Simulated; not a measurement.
**Scandium, bcc: r²SCAN0 at the r²SCAN geometry**

Aim: see what exact exchange does to the levels, and what it costs. Spin polarisation is left out. The cell comes from an earlier r²SCAN relaxation. Exact exchange is dear, so the k-mesh is coarse, and r²SCAN is run on the same mesh for comparison.

Computed with an electronic-structure code (DFT, plane waves (500 eV) with PBE-made PAW files, scalar-relativistic; functionals as named at each step, unless a step says otherwise).

### Step 1. The system as given

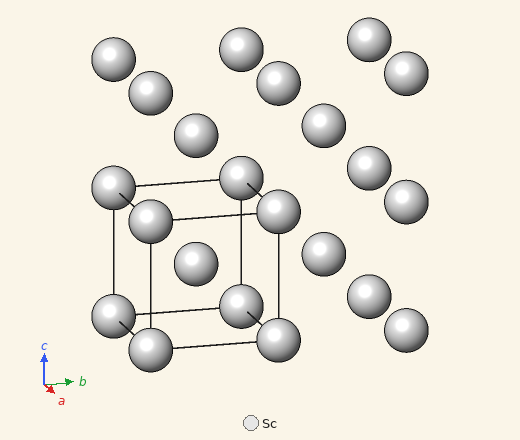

The structure, seen slightly off an axis (scandium white). 1×2×2 conventional cells are drawn; the run uses a primitive one. Any atoms on the faces are drawn again on the opposite ones.

As a file:

```
CELL_PARAMETERS angstrom
-1.84573 1.84573 1.84573
1.84573 -1.84573 1.84573
1.84573 1.84573 -1.84573
ATOMIC_POSITIONS crystal
Sc 0.00000 0.00000 0.00000
```

### Step 2. r²SCAN on the coarse mesh

The run with r²SCAN.

Contents of input.yaml:

```yaml
crystal:
  lattice:
    - [-1.8457309916, 1.8457309916, 1.8457309916]
    - [1.8457309916, -1.8457309916, 1.8457309916]
    - [1.8457309916, 1.8457309916, -1.8457309916]
  atoms:
    - { symbol: Sc, position: [0.0, 0.0, 0.0] }
hamiltonian:
  xc: r2scan
  pseudopotentials:
    kind: paw
    paw:
      Sc: "pseudopotentials/Sc.paw"
basis:
  ecutwfc: 500
  fft_grid_basis: typed
kpoints:
  mp_grid: { grid: [6, 6, 6], shift: [0, 0, 0] }
magnetization:
  spin_polarized: false
scf:
  occupations: { method: fermi_dirac, width: 0.1 }
```

Run with:

```sh
$ dft run input.yaml --threads 4 --pin off --max-ram 8192MiB --backend cpu --events-out ev --progress --plain --runs-dir out
```

Output:

```text
Warning: RAYON_NUM_THREADS=4 ignored (pool sized by the plan → 4); use --threads N
Engine: dft, aarch64-unknown-linux-gnu
Pseudopotentials: kind: paw
Pseudopotential: Sc, paw, valence charge 11, recommended cutoff 500 eV (meta_gga), <dir>
Functional definition: r2SCAN
  parameter k0 = 0.174
  parameter k1 = 0.065
  parameter a1 = 4.9479
  exchange = r2scan_x(k0 = k0, k1 = k1, a1 = a1)
  correlation = r2scan_c
Crystal: 1 atoms, lattice volume = 25.152 Å³
Basis set: ecut = 500 eV, 627 PW (Γ), exchange–correlation on 96×96×96 points (64 copies of the dense FFT grid, shifted against one another)
Bands: 10, of which v1, the nominal top of the filled ones, is band 6 counted from 1 (5 counted from 0)
Symmetry: 48 space group operations
Space group: Im-3m (ITA 229), of the structure as read, at distance tolerance 2.9e-5 Å
k-points: 16 of 216
Non-local potential: Sc, projectors of the file, l = 0: 3, l = 1: 2, l = 2: 3, l = 3: 1
PAW form: soft (Blöchl's): semilocal exchange-correlation on the pseudo side does not see the compensation charge
PAW frozen core: Sc, regenerated for the run's functional (the file was generated under x = pbe(κ = 0.804, μ = 0.2195149727645171), c = pbe(β = 0.06672455060314922))
PAW one-centre angular grid: Sc, 590 points (default); XC on 160 Gauss nodes
Initial density: superposition of atomic densities (neutral atoms: chi_scale 0, normalization atom), corrected by the library's trained network
Initial wavefunctions: pseudopotential atomic-orbital guess
Functional: x = r2scan, c = r2scan; τ floored in thin density (d = 2e-4 eV/Å³)
SCF iter   1: F=—  HF=-2140.520515 eV  |F-HF|=—  |Δ(HF+E_count)|=         —  Δρ=1.22e-2  dr2=4.01e-2  dr2_τ=2.62e-3  ethr=1.77e-3  ⟨swp⟩=4.3  Hψ=853  notcnv=0
preconditioner: auto → none  [metal: Δε(μ)=0.177 eV  Ē_g=4.273 eV  σ=0.100 eV  W_gap=0.37  n_scr=0 (ndim 8)  ℏωp=12.8 eV  f_vac=0.000  D(μ)=2.09/eV (n_scr^D=18)]
SCF iter   2: F=—  HF=-2140.532669 eV  |F-HF|=—  |Δ(HF+E_count)|=   1.22e-2  Δρ=2.99e-3  dr2=9.24e-4  dr2_τ=6.97e-4  ethr=3.65e-4  ⟨swp⟩=2.9  Hψ=426  notcnv=0
SCF iter   3: F=—  HF=-2140.532857 eV  |F-HF|=—  |Δ(HF+E_count)|=   1.88e-4  Δρ=1.52e-3  dr2=2.43e-4  dr2_τ=4.40e-5  ethr=8.40e-6  ⟨swp⟩=2.2  Hψ=232  notcnv=0
SCF iter   4: F=—  HF=-2140.533087 eV  |F-HF|=—  |Δ(HF+E_count)|=   2.29e-4  Δρ=2.55e-4  dr2=6.87e-6  dr2_τ=1.50e-6  ethr=2.21e-6  ⟨swp⟩=2.0  Hψ=243  notcnv=0
SCF iter   5: F=—  HF=-2140.533094 eV  |F-HF|=—  |Δ(HF+E_count)|=   7.65e-6  Δρ=2.34e-5  dr2=6.02e-8  dr2_τ=2.02e-8  ethr=6.25e-8  ⟨swp⟩=2.4  Hψ=247  notcnv=0
SCF iter   6: F=-2140.533095 eV  HF=-2140.533095 eV  |F-HF|=8.20e-10  |Δ(HF+E_count)|=   1.38e-7  Δρ=2.10e-6  dr2=4.55e-10  dr2_τ=1.54e-10  ethr=5.48e-10  ⟨swp⟩=1.0  Hψ=476  notcnv=0
SCF 1 converged in 6 iterations: F = -2140.533095 eV  dr2 = 4.55e-10
SCF converged after 6 iterations
Free energy (F): -2140.533095 eV
Harris-Foulkes:  -2140.533095 eV  (|F-HF|=8.20e-10)
Internal energy: -2140.465063 eV  (E = F + TS)
E sigma→0 (E₀):  -2140.499079 eV
Entropy (-TS):   -0.068032 eV (-68.032 meV/atom)
Fermi energy:    9.148305 eV
--- Per-component energies (eV) ---
  E_band       = -183.432362
  E_kinetic    = 259.578184
  E_local      = -846.133298  (includes V_loc(G=0)·N_el)
  E_nonlocal   = 81.597518
  E_hartree    = 287.153720
  E_xc         = -99.763042
  E_vxc        = -140.921576  (∫ρ·V_xc dr)
  E_paw        = -963.806949  (= ΣΔE_a)
  E_vpaw       = -121.120837  (= ΣTr[D̂ρ^β])
  E_aug_tail   = 0.000005  (compensation charges beyond the density's cutoff)
  E_vtau       = 9.259932  (kinetic-family band-sum trace: ∫τ·v_τ [+ j·A + Jᵃ·Aᵃ] dr)
  E_ewald      = -858.852709
  E_core_change = -0.238492  (= ΣΔE_core)
  E_smearing   = -0.068032  (= −TS)
  E_closure    = 0.000000  (closes the sum)
  Σ components = -2140.533095   (vs F -2140.533095, Δ=0.00e0)
```

Run time: 0.42 s. Hardware: 4 threads of Arm Neoverse V1, shared host; peak memory 0.29 GiB.

### Step 3. r²SCAN0 on the coarse mesh

The run with r²SCAN0.

Changes to input.yaml since step 2:

```diff
@@ -8,3 +8,3 @@
 hamiltonian:
-  xc: r2scan
+  xc: r2scan0
   pseudopotentials:
@@ -22 +22,6 @@
   occupations: { method: fermi_dirac, width: 0.1 }
+output:
+  write_density: true
+  write_potential: true
+  elf: true
+  volumetric_format: npy
```

Run with:

```sh
$ dft run input.yaml --threads 4 --pin off --max-ram 8192MiB --backend cpu --events-out ev --progress --plain --runs-dir out
```

Output:

```text
Warning: RAYON_NUM_THREADS=4 ignored (pool sized by the plan → 4); use --threads N
[... 3 set-up lines as earlier in the session ...]
Functional definition: r2SCAN0
  parameter a = 0.25
[... 3 set-up lines as earlier in the session ...]
  exchange = (1 - a)*r2scan_x(k0 = k0, k1 = k1, a1 = a1) + a*exact_x
[... 1 set-up line as earlier in the session ...]
Crystal: 1 atoms, lattice volume = 25.152 Å³
Basis set: ecut = 500 eV, 627 PW (Γ), exchange–correlation on 96×96×96 points (64 copies of the dense FFT grid, shifted against one another)
Bands: 10, of which v1, the nominal top of the filled ones, is band 6 counted from 1 (5 counted from 0)
[... 2 set-up lines as earlier in the session ...]
k-points: 16 of 216
[... 2 set-up lines as earlier in the session ...]
PAW frozen core: Sc, regenerated for the run's functional, and the local potential with it (the file was generated under x = pbe(κ = 0.804, μ = 0.2195149727645171), c = pbe(β = 0.06672455060314922))
[... 3 set-up lines as earlier in the session ...]
Functional: x = r2scan, c = r2scan; τ floored in thin density (d = 2e-4 eV/Å³), warm-up for x = 0.75 r2scan + 0.25 exact, c = r2scan; τ floored in thin density (d = 2e-4 eV/Å³)
SCF iter   1: F=—  HF=-2140.520301 eV  |F-HF|=—  |Δ(HF+E_count)|=         —  Δρ=1.21e-2  dr2=3.96e-2  dr2_τ=2.59e-3  ethr=1.77e-3  ⟨swp⟩=5.2  Hψ=606  notcnv=0
preconditioner: auto → none  [metal: Δε(μ)=0.177 eV  Ē_g=4.280 eV  σ=0.100 eV  W_gap=0.37  n_scr=0 (ndim 8)  ℏωp=12.8 eV  f_vac=0.000  D(μ)=2.03/eV (n_scr^D=18)]
iter 2 solved again at ethr=7.85e-6 eV; its pass at ethr=3.60e-4 eV (dr2=8.63e-4 eV) is discarded
SCF iter   2: F=—  HF=-2140.533057 eV  |F-HF|=—  |Δ(HF+E_count)|=   1.28e-2  Δρ=2.96e-3  dr2=8.67e-4  dr2_τ=6.15e-4  ethr=7.85e-6  ⟨swp⟩=2.1  Hψ=743  notcnv=0
SCF iter   3: F=—  HF=-2140.533297 eV  |F-HF|=—  |Δ(HF+E_count)|=   2.41e-4  Δρ=1.51e-3  dr2=2.26e-4  dr2_τ=4.59e-5  ethr=7.85e-6  ⟨swp⟩=2.4  Hψ=268  notcnv=0
SCF iter   4: F=—  HF=-2140.533528 eV  |F-HF|=—  |Δ(HF+E_count)|=   2.30e-4  Δρ=2.89e-4  dr2=1.25e-5  dr2_τ=1.20e-6  ethr=2.06e-6  ⟨swp⟩=3.1  Hψ=288  notcnv=0
SCF iter   5: F=—  HF=-2140.533536 eV  |F-HF|=—  |Δ(HF+E_count)|=   8.02e-6  Δρ=5.66e-5  dr2=1.00e-6  dr2_τ=3.33e-8  ethr=1.14e-7  ⟨swp⟩=3.1  Hψ=296  notcnv=0
SCF iter   6: F=—  HF=-2140.533536 eV  |F-HF|=—  |Δ(HF+E_count)|=   4.32e-8  Δρ=6.36e-6  dr2=8.45e-9  dr2_τ=6.29e-10  ethr=9.09e-9  ⟨swp⟩=3.2  Hψ=323  notcnv=0
SCF iter   7: F=-2140.533536 eV  HF=-2140.533536 eV  |F-HF|=8.28e-11  |Δ(HF+E_count)|=   1.02e-8  Δρ=1.65e-6  dr2=4.57e-10  dr2_τ=4.87e-11  ethr=7.68e-11  ⟨swp⟩=4.1  Hψ=389  notcnv=0
SCF 1 converged in 7 iterations: F = -2140.533536 eV  dr2 = 4.57e-10
Initial density: handed on by an earlier stage of this run
Initial wavefunctions: those handed on with the density
Functional: x = 0.75 r2scan + 0.25 exact, c = r2scan; τ floored in thin density (d = 2e-4 eV/Å³)
Frozen-core exchange: fock
iter 1 solved again at ethr=3.23e-4 eV; its pass at ethr=1.00e-1 eV (dr2=3.56e-2 eV) is discarded
SCF iter   1: F=—  HF=-2139.710371 eV  |F-HF|=—  |Δ(HF+E_count)|=         —  Δρ=1.25e-2  dr2=6.70e-2  dr2_τ=1.07e-3  ethr=3.23e-4  ⟨swp⟩=4.3  Hψ=808  notcnv=0
eigensolver tolerance schedule calibrated: the retry pair's looser diagonalisation under-reported the residual by θ = 0.34 (0.14/decade); ethr = c·dr2/N_el runs at the constant in force after the calibration composes with the one it found (an armed cap, an earlier calibration), c = 5.2e-2
preconditioner: auto → none  [metal: Δε(μ)=0.191 eV  Ē_g=5.952 eV  σ=0.100 eV  W_gap=0.38  n_scr=0 (ndim 8)  ℏωp=12.8 eV  f_vac=0.000  D(μ)=1.43/eV (n_scr^D=12)]
SCF iter   2: F=—  HF=-2139.686739 eV  |F-HF|=—  |Δ(HF+E_count)|=   2.36e-2  Δρ=2.45e-3  dr2=8.36e-3  dr2_τ=6.19e-4  ethr=2.58e-4  ⟨swp⟩=3.7  Hψ=491  notcnv=0
SCF iter   3: F=—  HF=-2139.686421 eV  |F-HF|=—  |Δ(HF+E_count)|=   3.18e-4  Δρ=1.02e-3  dr2=7.16e-3  dr2_τ=1.80e-5  ethr=4.33e-6  ⟨swp⟩=3.0  Hψ=284  notcnv=0
SCF iter   4: F=—  HF=-2139.686393 eV  |F-HF|=—  |Δ(HF+E_count)|=   2.77e-5  Δρ=4.37e-5  dr2=1.79e-7  dr2_τ=2.87e-8  ethr=5.26e-7  ⟨swp⟩=3.0  Hψ=295  notcnv=0
SCF iter   5: F=-2139.686393 eV  HF=-2139.686393 eV  |F-HF|=8.81e-9  |Δ(HF+E_count)|=   1.43e-7  Δρ=1.09e-5  dr2=1.58e-8  dr2_τ=4.73e-9  ethr=8.51e-10  ⟨swp⟩=4.2  Hψ=547  notcnv=0
SCF 2 converged in 5 iterations: F = -2139.686393 eV  dr2 = 1.58e-8
hybrid outer 1: dexx = +1.869e-2 eV, tail = 1.71e-2 eV
Frozen-core exchange: fock
SCF iter   1: F=—  HF=-2139.711554 eV  |F-HF|=—  |Δ(HF+E_count)|=         —  Δρ=2.32e-3  dr2=3.93e-3  dr2_τ=2.90e-5  ethr=7.76e-4  ⟨swp⟩=2.5  Hψ=333  notcnv=0
preconditioner: auto → none  [metal: Δε(μ)=0.047 eV  Ē_g=5.683 eV  σ=0.100 eV  W_gap=0.12  n_scr=0 (ndim 8)  ℏωp=12.8 eV  f_vac=0.000  D(μ)=1.39/eV (n_scr^D=12)]
iter 2 solved again at ethr=1.42e-7 eV; its pass at ethr=1.83e-5 eV (dr2=1.56e-5 eV) is discarded
SCF iter   2: F=—  HF=-2139.710725 eV  |F-HF|=—  |Δ(HF+E_count)|=   8.29e-4  Δρ=2.79e-4  dr2=1.42e-3  dr2_τ=1.22e-6  ethr=1.42e-7  ⟨swp⟩=3.3  Hψ=683  notcnv=0
eigensolver tolerance schedule: the retry pair's looser diagonalisation over-reported the residual by 0.12 of it (diagonalisation noise at 0.12 of the residual, at the tolerance the schedule requests for it); recorded, not acted on — ethr = c·dr2/N_el stays at c = 1.0e-1
SCF iter   3: F=—  HF=-2139.714319 eV  |F-HF|=—  |Δ(HF+E_count)|=   3.59e-3  Δρ=8.74e-4  dr2=2.05e-3  dr2_τ=3.78e-6  ethr=1.27e-7  ⟨swp⟩=4.2  Hψ=394  notcnv=0
SCF iter   4: F=—  HF=-2139.714203 eV  |F-HF|=—  |Δ(HF+E_count)|=   1.17e-4  Δρ=6.82e-5  dr2=1.52e-3  dr2_τ=1.05e-7  ethr=1.27e-7  ⟨swp⟩=4.2  Hψ=397  notcnv=0
SCF iter   5: F=—  HF=-2139.720150 eV  |F-HF|=—  |Δ(HF+E_count)|=   5.95e-3  Δρ=1.26e-3  dr2=1.76e-3  dr2_τ=8.11e-6  ethr=8.83e-9  ⟨swp⟩=4.5  Hψ=524  notcnv=0
SCF iter   6: F=—  HF=-2139.719921 eV  |F-HF|=—  |Δ(HF+E_count)|=   2.29e-4  Δρ=5.94e-5  dr2=1.11e-3  dr2_τ=3.69e-8  ethr=8.83e-9  ⟨swp⟩=4.8  Hψ=569  notcnv=0
SCF iter   7: F=-2139.722492 eV  HF=-2139.722535 eV  |F-HF|=4.32e-5  |Δ(HF+E_count)|=   2.61e-3  Δρ=5.17e-4  dr2=1.25e-4  dr2_τ=1.44e-6  ethr=6.97e-9  ⟨swp⟩=4.3  Hψ=410  notcnv=0
SCF 3 stopped early in 7 iterations: F = -2139.722492 eV  dr2 = 1.25e-4
hybrid outer 2: dexx = +3.057e-2 eV, tail = inf eV, Δε = 6.78e-1 eV (about 9.78e-2 eV left of the loop's levels)
Frozen-core exchange: fock
SCF iter   1: F=—  HF=-2139.722476 eV  |F-HF|=—  |Δ(HF+E_count)|=         —  Δρ=3.50e-5  dr2=4.84e-6  dr2_τ=5.59e-8  ethr=1.20e-5  ⟨swp⟩=2.0  Hψ=320  notcnv=0
preconditioner: auto → none  [insulator: Δε(μ)=0.385 eV  Ē_g=5.665 eV  σ=0.100 eV  W_gap=0.54  n_scr=0 (ndim 8)  ℏωp=12.8 eV  f_vac=0.000  D(μ)=1.14/eV (n_scr^D=12)]
SCF iter   2: F=—  HF=-2139.722529 eV  |F-HF|=—  |Δ(HF+E_count)|=   5.29e-5  Δρ=6.98e-5  dr2=1.98e-6  dr2_τ=2.76e-8  ethr=1.50e-9  ⟨swp⟩=4.3  Hψ=475  notcnv=0
iter 3 solved again at ethr=7.29e-11 eV; its pass at ethr=1.50e-9 eV (dr2=8.02e-9 eV) is discarded
SCF iter   3: F=—  HF=-2139.722528 eV  |F-HF|=—  |Δ(HF+E_count)|=   6.65e-7  Δρ=1.02e-5  dr2=2.02e-7  dr2_τ=3.90e-9  ethr=7.29e-11  ⟨swp⟩=2.8  Hψ=715  notcnv=0
SCF iter   4: F=—  HF=-2139.722529 eV  |F-HF|=—  |Δ(HF+E_count)|=   1.07e-6  Δρ=1.72e-5  dr2=1.06e-7  dr2_τ=1.64e-9  ethr=7.26e-11  ⟨swp⟩=4.2  Hψ=392  notcnv=0
SCF iter   5: F=-2139.722529 eV  HF=-2139.722529 eV  |F-HF|=2.27e-12  |Δ(HF+E_count)|=   4.02e-8  Δρ=4.71e-7  dr2=4.98e-10  dr2_τ=4.51e-12  ethr=7.26e-11  ⟨swp⟩=4.2  Hψ=388  notcnv=0
SCF 4 converged in 5 iterations: F = -2139.722529 eV  dr2 = 4.98e-10
hybrid outer 3: dexx = +1.718e-5 eV, tail = inf eV, Δε = 8.56e-2 eV (about 1.02e-3 eV left of the loop's levels)
Frozen-core exchange: fock
SCF iter   1: F=—  HF=-2139.722529 eV  |F-HF|=—  |Δ(HF+E_count)|=         —  Δρ=7.95e-7  dr2=5.33e-11  dr2_τ=9.71e-12  ethr=9.09e-9  ⟨swp⟩=2.1  Hψ=322  notcnv=0
preconditioner: auto → none  [insulator: Δε(μ)=0.382 eV  Ē_g=5.665 eV  σ=0.100 eV  W_gap=0.54  n_scr=0 (ndim 8)  ℏωp=12.8 eV  f_vac=0.000  D(μ)=1.15/eV (n_scr^D=12)]
SCF iter   2: F=-2139.722529 eV  HF=-2139.722529 eV  |F-HF|=2.27e-12  |Δ(HF+E_count)|=  3.73e-11  Δρ=2.99e-7  dr2=2.11e-11  dr2_τ=1.57e-12  ethr=1.00e-12  ⟨swp⟩=3.8  Hψ=311  notcnv=0
SCF 5 converged in 2 iterations: F = -2139.722529 eV  dr2 = 2.11e-11
hybrid outer 4: dexx = +9.389e-11 eV, tail = 6.57e-11 eV, Δε = 6.31e-5 eV (about 2.35e-5 eV left of the loop's levels)
hybrid SCF converged: 4 outer / 19 inner (+7 warm-up), last move |dexx| = 9.39e-11 eV, tail = 6.57e-11 eV
Stability not checked: this state was not tested for a lower state beside it, because the functional holds exact exchange (a hybrid, or Hartree-Fock), whose exchange loop this test does not read (fock_operator; see scf.lower_state_search)
Free energy (F): -2139.722529 eV
Frozen-core exchange: fock
Harris-Foulkes:  -2139.722529 eV  (|F-HF|=2.73e-12)
Internal energy: -2139.689275 eV  (E = F + TS)
E sigma→0 (E₀):  -2139.705902 eV
Entropy (-TS):   -0.033255 eV (-33.255 meV/atom)
Fermi energy:    9.195459 eV
--- Per-component energies (eV) ---
  E_band       = -211.116032
  E_kinetic    = 258.624129
  E_local      = -837.377963  (includes V_loc(G=0)·N_el)
  E_nonlocal   = 78.772467
  E_hartree    = 281.458412
  E_xc         = -77.502017
  E_vxc        = -107.177163  (∫ρ·V_xc dr)
  E_exx        = -37.483226  (= α·E_x^exact, valence–valence)
  E_paw        = -947.012714  (= ΣΔE_a)
  E_vpaw       = -97.891394  (= ΣTr[D̂ρ^β])
  E_aug_tail   = 0.000005  (compensation charges beyond the density's cutoff)
  E_vtau       = 5.983489  (kinetic-family band-sum trace: ∫τ·v_τ [+ j·A + Jᵃ·Aᵃ] dr)
  E_ewald      = -858.852709
  E_core_change = -0.315658  (= ΣΔE_core)
  E_smearing   = -0.033255  (= −TS)
  E_closure    = 0.000000  (closes the sum)
  Σ components = -2139.722529   (vs F -2139.722529, Δ=0.00e0)
--- Band table (eV; the first three rows and the last of 16) ---
  k-point 0: bands = ["-46.8377", "-22.9665", "-22.9665", "-22.9665", "2.2606", "12.0133", "12.0133", "12.0133"]
  k-point 1: bands = ["-46.8225", "-23.0681", "-22.9963", "-22.9671", "3.0826", "11.6235", "11.6340", "12.5662"]
  k-point 2: bands = ["-46.7917", "-23.2635", "-23.0552", "-22.9682", "5.1810", "10.2471", "10.9440", "13.2341"]
  k-point 15: bands = ["-46.7350", "-23.2221", "-23.2221", "-23.2221", "7.2667", "7.2667", "14.5969", "14.5969"]
  guard bands above this table: 2 of the run's 10 bands. The solve was not asked for them (output.publish_guard_bands: true or output.eigenvalues: true publishes all)
```

Run time: 5.3 s. Hardware: 4 threads of Arm Neoverse V1, shared host; peak memory 0.94 GiB.

Axes a, b and c in the maps are those of this run's conventional cell (a, b, c = 3.691, 3.691, 3.691 Å).

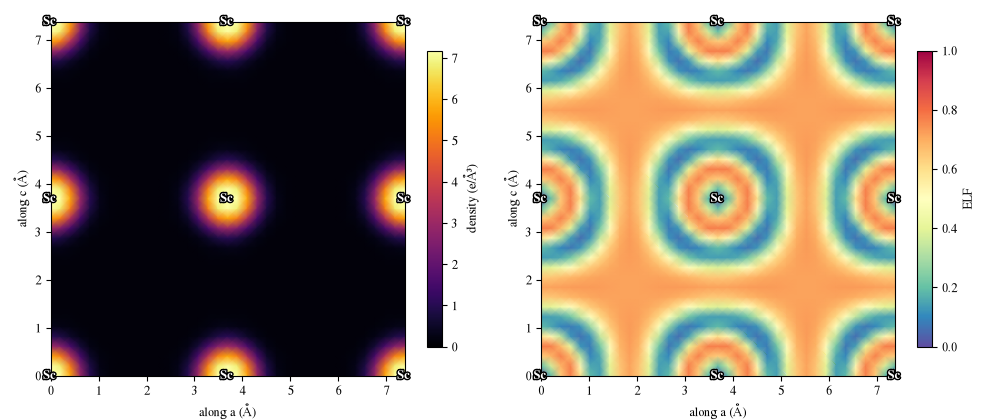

Density (left) and ELF (right) in a lattice plane of the grid's cell (edges 3.69 and 3.69 Å, at 0.000 of the third edge), which holds Sc. Only atoms in the plane are labelled. Both are smooth fields of the valence electrons: close to the nuclei they are not physical.

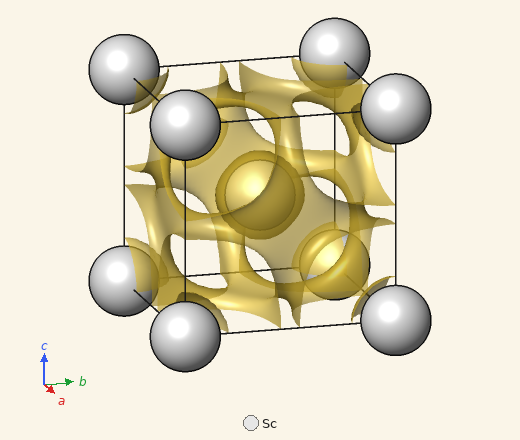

Surface of ELF = 0.67, drawn in one cell.

Maxima of ELF outside the ion cores: 0.73 between the atoms, 2.0 Å from Sc.

### Step 4. Side by side

```tsv
functional	gap on the mesh	Fermi energy (eV)	SCF cycles	exchange loops	CPU time
r²SCAN	none (levels filled in part)	9.148	6	-	1 s
r²SCAN0	none (levels filled in part)	9.195	26	4	17 s
```

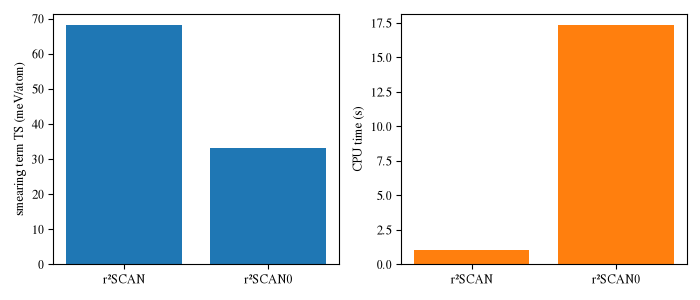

Smearing term and CPU time by functional.

### Step 5. Outcome

```
                             quantity                         value
                          r²SCAN: gap  none (levels filled in part)
                         r²SCAN0: gap  none (levels filled in part)
  r²SCAN0: SCF cycles, exchange loops                         26, 4
r²SCAN0: CPU time over that of r²SCAN                            17
```

Neither r²SCAN nor r²SCAN0 shows a clean gap on this mesh. r²SCAN0 cost 17 times the CPU time of r²SCAN. r²SCAN0 needed 4 outer loops of the exchange operator. The total energies in the logs cannot be compared from one functional to another.
